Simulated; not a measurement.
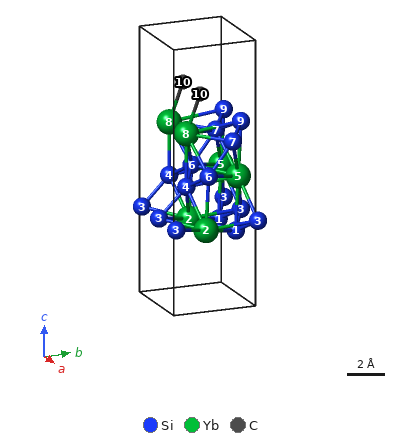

**Figure 1.** The starting structure (ball-and-stick view of the 2 × 1 repeat of the cell, with the vacuum cut short, seen slightly off an axis; atoms are numbered from 1 in the order of the input). An atom can appear more than once, as a periodic image.

## Geometry relaxation, with input and output: Yb3Si6C (part 1 of 3)

Yb3Si6C (slab, 10 atoms in the cell), computed with DFT PBEsol, scalar-relativistic, plane waves, PAW, no spin polarisation.

The input holds or restrains some coordinates. Forces given for the steps count only the free coordinates. It belongs to a series of runs on one base structure; here: C over the place (0/4, 2/4) of the surface cell, its height relaxed. Figures and captions count atoms from 1; the log counts them from 0 in places.

Input file:
```yaml
crystal:
  lattice:
    - [4.0029383292, 0.0, 0.0]
    - [-2.0014691646, 5.1530976334, 0.0]
    - [0.0, 0.0, 24.9848329924]
  atoms:
    - { symbol: Si, position: [0.4385693389, 0.8771386777, 0.3402063965] }
    - { symbol: Yb, position: [0.7262832066, 0.4525664132, 0.3573162996] }
    - { symbol: Si, position: [0.0139970743, 0.0279941487, 0.3744262027] }
    - { symbol: Si, position: [0.1648525454, 0.3297050908, 0.442865815] }
    - { symbol: Yb, position: [0.4516631135, 0.903439457, 0.4630169641] }
    - { symbol: Si, position: [0.7408204022, 0.4818931205, 0.4779577639] }
    - { symbol: Si, position: [0.8748090717, 0.7496508861, 0.5549777055] }
    - { symbol: Yb, position: [0.1655192425, 0.3306948472, 0.5623970412] }
    - { symbol: Si, position: [0.4669200393, 0.9338161063, 0.5860481315] }
    - { symbol: C, position: [0.4669200393, 1.4338161063, 0.658091839] }
basis:
  ecutwfc: 420
kpoints:
  mp_grid: { grid: [8, 6, 1] }
hamiltonian:
  xc: pbesol
scf:
  occupations: { method: gaussian, width: 0.1 }
output:
  forces: true
  eigenvalues: true
  write_density: true
  write_potential: true
  elf: true
  volumetric_format: npy
relax:
  adjacent_minimum: "off"
  f_tol: 0.02
  max_steps: 25
  constraints: [{ sites: [0, 1, 2, 3, 4, 5, 6, 7, 8] }, { site: 9, fix: xy }]
efield:
  axis: 3
  dipole_correction: true
  ramp_width: 0.04
```

Run as:
```bash
dft run input.yaml --threads 4 --pin off --max-ram 10240MiB --backend cpu --events-out ev --progress --plain --runs-dir out
```

Log:
```
Engine: dft, aarch64-unknown-linux-gnu
Pseudopotentials: kind: paw
Pseudopotential: Si, paw, valence charge 4, recommended cutoff 420 eV (normal), Si.paw
Pseudopotential: Yb, paw, valence charge 24, recommended cutoff 420 eV (normal), Yb.paw
Pseudopotential: C, paw, valence charge 4, recommended cutoff 420 eV (normal), C.paw
Functional definition: PBEsol
  exchange = pbesol_x
  correlation = pbesol_c
Crystal: 10 atoms, lattice volume = 515.375 Å³
Basis set: ecut = 420 eV, 10093 PW (Γ), exchange–correlation on 54×80×360 points (8 copies of the dense FFT grid, shifted against one another)
Bands: 60, of which v1, the nominal top of the filled ones, is band 50 counted from 1 (49 counted from 0)
Symmetry: 1 space group operations
Space group: P1 (ITA 1), of the structure as read, at distance tolerance 8.0e-5 Å
k-points: 26 of 48 (time reversal used)
Non-local potential: Si, projectors of the file, l = 0: 2, l = 1: 2, l = 2: 2
Non-local potential: Yb, projectors of the file, l = 0: 3, l = 1: 2, l = 2: 2, l = 3: 3
Non-local potential: C, projectors of the file, l = 0: 2, l = 1: 2, l = 2: 1
PAW form: soft (Blöchl's): semilocal exchange-correlation on the pseudo side does not see the compensation charge
PAW frozen core: Si, regenerated for the run's functional, and the local potential with it (the file was generated under x = pbe(κ = 0.804, μ = 0.2195149727645171), c = pbe(β = 0.06672455060314922))
PAW frozen core: Yb, regenerated for the run's functional, and the local potential with it (the file was generated under x = pbe(κ = 0.804, μ = 0.2195149727645171), c = pbe(β = 0.06672455060314922))
PAW frozen core: C, regenerated for the run's functional, and the local potential with it (the file was generated under x = pbe(κ = 0.804, μ = 0.2195149727645171), c = pbe(β = 0.06672455060314922))
PAW one-centre angular grid: Si, 110 points (default); XC on 64 Gauss nodes
PAW one-centre angular grid: Yb, 590 points (default); XC on 64 Gauss nodes
PAW one-centre angular grid: C, 110 points (default); XC on 64 Gauss nodes
Initial density: superposition of atomic densities (neutral atoms: chi_scale 0, normalization atom), corrected by the library's trained network
Initial wavefunctions: pseudopotential atomic-orbital guess
Functional: x = pbesol(κ = 0.804, μ = 0.12345679012345678), c = pbesol(β = 0.046)
SCF iter   1: F=—  HF=-45001.395438 eV  |F-HF|=—  |Δ(HF+E_count)|=         —  Δρ=1.69e-2  dr2=6.35e0  ethr=1.77e-3  p=-0.237 e·Å  D=-8.31e-2 V/Å  ΔV_dip=2.08 eV  dr2_dipole=1.33e0  V_vac-E_F(+/−)=6.03/3.96 eV  ⟨swp⟩=9.5  Hψ=8131  notcnv=0
efield: sawtooth ramp at fractional position 0.9791 (placed from the atoms, in the widest stretch of the axis that holds none; the zero of the levels goes with the place), width 0.0400; the density the first Hamiltonian is built on has a dipole p = -0.237 e·Å; the dipole correction subtracts the counter field D = -8.31e-2 V/Å, which shifts the + side's vacuum level by +2.08 eV against the − side's; the planar-averaged density in the ramp window peaks in size at 3.2e-6 e/Å³
preconditioner: auto → LDOS  [metal: Δε(μ)=0.045 eV  Ē_g=8.292 eV  σ=0.100 eV  W_gap=0.25  n_scr=78 (ndim 8)  ℏωp=15.9 eV  f_vac=0.581  D(μ)=6.87/eV (n_scr^D=26)  β→1.0]
SCF iter   2: F=—  HF=-45004.747102 eV  |F-HF|=—  |Δ(HF+E_count)|=    3.35e0  Δρ=2.50e-1  dr2=3.98e2  ethr=1.77e-3  p=-0.238 e·Å  D=-8.36e-2 V/Å  ΔV_dip=2.09 eV  dr2_dipole=1.98e0  V_vac-E_F(+/−)=5.10/3.01 eV  ⟨swp⟩=4.0  Hψ=3522  notcnv=0  defer=73  recentre
SCF iter   3: F=—  HF=-45001.348108 eV  |F-HF|=—  |Δ(HF+E_count)|=    3.40e0  Δρ=1.47e-2  dr2=4.81e0  ethr=1.77e-3  p=-0.234 e·Å  D=-8.21e-2 V/Å  ΔV_dip=2.05 eV  dr2_dipole=9.46e-1  V_vac-E_F(+/−)=6.02/3.97 eV  ⟨swp⟩=3.2  Hψ=3378  notcnv=0  defer=29
SCF iter   4: F=—  HF=-45001.273084 eV  |F-HF|=—  |Δ(HF+E_count)|=   7.50e-2  Δρ=1.18e-2  dr2=2.25e0  ethr=1.77e-3  p=-0.231 e·Å  D=-8.11e-2 V/Å  ΔV_dip=2.03 eV  dr2_dipole=3.54e-1  V_vac-E_F(+/−)=6.01/3.99 eV  ⟨swp⟩=1.3  Hψ=1803  notcnv=0  defer=32
SCF iter   5: F=—  HF=-45001.213308 eV  |F-HF|=—  |Δ(HF+E_count)|=   5.98e-2  Δρ=8.16e-3  dr2=6.02e-1  ethr=1.77e-3  p=-0.226 e·Å  D=-7.94e-2 V/Å  ΔV_dip=1.98 eV  dr2_dipole=9.78e-2  V_vac-E_F(+/−)=5.99/4.01 eV  ⟨swp⟩=2.0  Hψ=1553  notcnv=0  defer=32
SCF iter   6: F=—  HF=-45001.207408 eV  |F-HF|=—  |Δ(HF+E_count)|=   5.90e-3  Δρ=7.32e-3  dr2=3.59e-1  ethr=6.02e-4  p=-0.230 e·Å  D=-8.07e-2 V/Å  ΔV_dip=2.02 eV  dr2_dipole=1.22e-3  V_vac-E_F(+/−)=6.01/3.99 eV  ⟨swp⟩=1.2  Hψ=1705  notcnv=0  defer=58
SCF iter   7: F=—  HF=-45001.198742 eV  |F-HF|=—  |Δ(HF+E_count)|=   8.67e-3  Δρ=5.98e-3  dr2=2.57e-1  ethr=3.59e-4  p=-0.231 e·Å  D=-8.10e-2 V/Å  ΔV_dip=2.02 eV  dr2_dipole=2.29e-3  V_vac-E_F(+/−)=6.01/3.99 eV  ⟨swp⟩=1.0  Hψ=1548  notcnv=0  defer=63
SCF iter   8: F=—  HF=-45001.192899 eV  |F-HF|=—  |Δ(HF+E_count)|=   5.84e-3  Δρ=5.14e-3  dr2=1.93e-1  ethr=2.57e-4  p=-0.231 e·Å  D=-8.12e-2 V/Å  ΔV_dip=2.03 eV  dr2_dipole=8.96e-3  V_vac-E_F(+/−)=6.01/3.98 eV  ⟨swp⟩=1.0  Hψ=1521  notcnv=0  defer=64
SCF iter   9: F=—  HF=-45001.190264 eV  |F-HF|=—  |Δ(HF+E_count)|=   2.64e-3  Δρ=4.21e-3  dr2=1.31e-1  ethr=1.93e-4  p=-0.231 e·Å  D=-8.12e-2 V/Å  ΔV_dip=2.03 eV  dr2_dipole=3.09e-3  V_vac-E_F(+/−)=6.01/3.98 eV  ⟨swp⟩=1.1  Hψ=1489  notcnv=0  defer=64
SCF iter  10: F=—  HF=-45001.185837 eV  |F-HF|=—  |Δ(HF+E_count)|=   4.43e-3  Δρ=3.01e-3  dr2=9.60e-2  ethr=1.31e-4  p=-0.231 e·Å  D=-8.13e-2 V/Å  ΔV_dip=2.03 eV  dr2_dipole=1.59e-2  V_vac-E_F(+/−)=6.00/3.97 eV  ⟨swp⟩=1.1  Hψ=1488  notcnv=0  defer=64
SCF iter  11: F=—  HF=-45001.184116 eV  |F-HF|=—  |Δ(HF+E_count)|=   1.72e-3  Δρ=2.00e-3  dr2=2.81e-2  ethr=9.60e-5  p=-0.232 e·Å  D=-8.15e-2 V/Å  ΔV_dip=2.04 eV  dr2_dipole=1.02e-3  V_vac-E_F(+/−)=6.00/3.97 eV  ⟨swp⟩=1.2  Hψ=1540  notcnv=0  defer=65
SCF iter  12: F=—  HF=-45001.183631 eV  |F-HF|=—  |Δ(HF+E_count)|=   4.85e-4  Δρ=1.47e-3  dr2=2.44e-2  ethr=2.81e-5  p=-0.232 e·Å  D=-8.14e-2 V/Å  ΔV_dip=2.03 eV  dr2_dipole=2.21e-3  V_vac-E_F(+/−)=6.01/3.97 eV  ⟨swp⟩=1.9  Hψ=2023  notcnv=0  defer=71
SCF iter  13: F=—  HF=-45001.182936 eV  |F-HF|=—  |Δ(HF+E_count)|=   6.95e-4  Δρ=9.04e-4  dr2=7.97e-3  ethr=2.44e-5  p=-0.232 e·Å  D=-8.16e-2 V/Å  ΔV_dip=2.04 eV  dr2_dipole=3.66e-4  V_vac-E_F(+/−)=6.01/3.97 eV  ⟨swp⟩=1.3  Hψ=1528  notcnv=0  defer=71
SCF iter  14: F=—  HF=-45001.183294 eV  |F-HF|=—  |Δ(HF+E_count)|=   3.58e-4  Δρ=1.06e-3  dr2=1.14e-2  ethr=7.97e-6  p=-0.232 e·Å  D=-8.16e-2 V/Å  ΔV_dip=2.04 eV  dr2_dipole=3.84e-4  V_vac-E_F(+/−)=6.00/3.96 eV  ⟨swp⟩=2.0  Hψ=1688  notcnv=0  defer=72
SCF iter  15: F=—  HF=-45001.183562 eV  |F-HF|=—  |Δ(HF+E_count)|=   2.68e-4  Δρ=8.33e-4  dr2=4.19e-3  ethr=7.97e-6  p=-0.232 e·Å  D=-8.15e-2 V/Å  ΔV_dip=2.04 eV  dr2_dipole=7.29e-5  V_vac-E_F(+/−)=5.99/3.96 eV  ⟨swp⟩=1.2  Hψ=1490  notcnv=0  defer=72
SCF iter  16: F=—  HF=-45001.183688 eV  |F-HF|=—  |Δ(HF+E_count)|=   1.26e-4  Δρ=4.10e-4  dr2=1.06e-3  ethr=4.19e-6  p=-0.232 e·Å  D=-8.14e-2 V/Å  ΔV_dip=2.03 eV  dr2_dipole=1.79e-7  V_vac-E_F(+/−)=5.99/3.96 eV  ⟨swp⟩=1.7  Hψ=1682  notcnv=0  defer=72
SCF iter  17: F=—  HF=-45001.183816 eV  |F-HF|=—  |Δ(HF+E_count)|=   1.28e-4  Δρ=2.52e-4  dr2=4.52e-4  ethr=1.06e-6  p=-0.232 e·Å  D=-8.13e-2 V/Å  ΔV_dip=2.03 eV  dr2_dipole=8.17e-6  V_vac-E_F(+/−)=5.99/3.96 eV  ⟨swp⟩=2.0  Hψ=2186  notcnv=0  defer=72
SCF iter  18: F=—  HF=-45001.183856 eV  |F-HF|=—  |Δ(HF+E_count)|=   3.96e-5  Δρ=1.94e-4  dr2=3.02e-4  ethr=4.52e-7  p=-0.232 e·Å  D=-8.13e-2 V/Å  ΔV_dip=2.03 eV  dr2_dipole=5.09e-5  V_vac-E_F(+/−)=5.99/3.96 eV  ⟨swp⟩=1.2  Hψ=1496  notcnv=0  defer=72
SCF iter  19: F=—  HF=-45001.183860 eV  |F-HF|=—  |Δ(HF+E_count)|=   3.83e-6  Δρ=1.64e-4  dr2=2.36e-4  ethr=3.02e-7  p=-0.232 e·Å  D=-8.13e-2 V/Å  ΔV_dip=2.03 eV  dr2_dipole=4.36e-5  V_vac-E_F(+/−)=6.00/3.96 eV  ⟨swp⟩=1.0  Hψ=1486  notcnv=0  defer=72
SCF iter  20: F=—  HF=-45001.183887 eV  |F-HF|=—  |Δ(HF+E_count)|=   2.71e-5  Δρ=2.24e-4  dr2=3.66e-4  ethr=2.36e-7  p=-0.232 e·Å  D=-8.14e-2 V/Å  ΔV_dip=2.03 eV  dr2_dipole=3.00e-5  V_vac-E_F(+/−)=6.00/3.96 eV  ⟨swp⟩=1.1  Hψ=1488  notcnv=0  defer=72
SCF iter  21: F=—  HF=-45001.183875 eV  |F-HF|=—  |Δ(HF+E_count)|=   1.23e-5  Δρ=9.15e-5  dr2=5.03e-5  ethr=2.36e-7  p=-0.232 e·Å  D=-8.14e-2 V/Å  ΔV_dip=2.03 eV  dr2_dipole=2.11e-6  V_vac-E_F(+/−)=6.00/3.96 eV  ⟨swp⟩=1.0  Hψ=1486  notcnv=0  defer=72
SCF iter  22: F=-45001.183873 eV  HF=-45001.183874 eV  |F-HF|=1.31e-6  |Δ(HF+E_count)|=   6.42e-7  Δρ=1.85e-5  dr2=2.53e-6  ethr=1.00e-8  p=-0.232 e·Å  D=-8.14e-2 V/Å  ΔV_dip=2.03 eV  dr2_dipole=7.27e-7  V_vac-E_F(+/−)=6.00/3.96 eV  ⟨swp⟩=23.3  Hψ=18552  notcnv=0
SCF 1 converged in 22 iterations: F = -45001.183873 eV  dr2 = 2.53e-6
  Residual-converged pass: ⟨swp⟩=1.0  Hψ=1665  notcnv=0  max |occ|·‖R‖ = 7.1e-9 eV (tolerance 1.0e-8 eV)  dr2=2.53e-6  dr2_onsite=5.92e-7  max |Δocc| = 7.0e-11
  greatest PAW one-centre occupation: 0.997 electrons in one spin orbital (limit 2), on the Yb atom at site 7 (counted from 0), in its partial waves of l = 0
relax step   1: F+E_penalty+E_count = -45001.18387272 eV  Δ(F+E_penalty+E_count) = +0.000e0 eV  max|allowed force component| = 2.309e0 eV/Å  Δτ_max = 0.0000 Å  (22 SCF iters, dr2 threshold 1.00e-5 eV, accepted)
Initial density: handed on by an earlier stage of this run
Initial wavefunctions: those handed on with the density
iter 1 solved again at ethr=2.76e-3 eV; its pass at ethr=3.10e-3 eV (dr2=2.76e0 eV) is discarded
```

Timing: the PBEsol relaxation behind this (10 atoms in its input) took 4.5 min of wall time on 4 threads of Arm Neoverse V1, with a peak memory of 1.3 GiB. The host was shared with other jobs. The program was a development build.
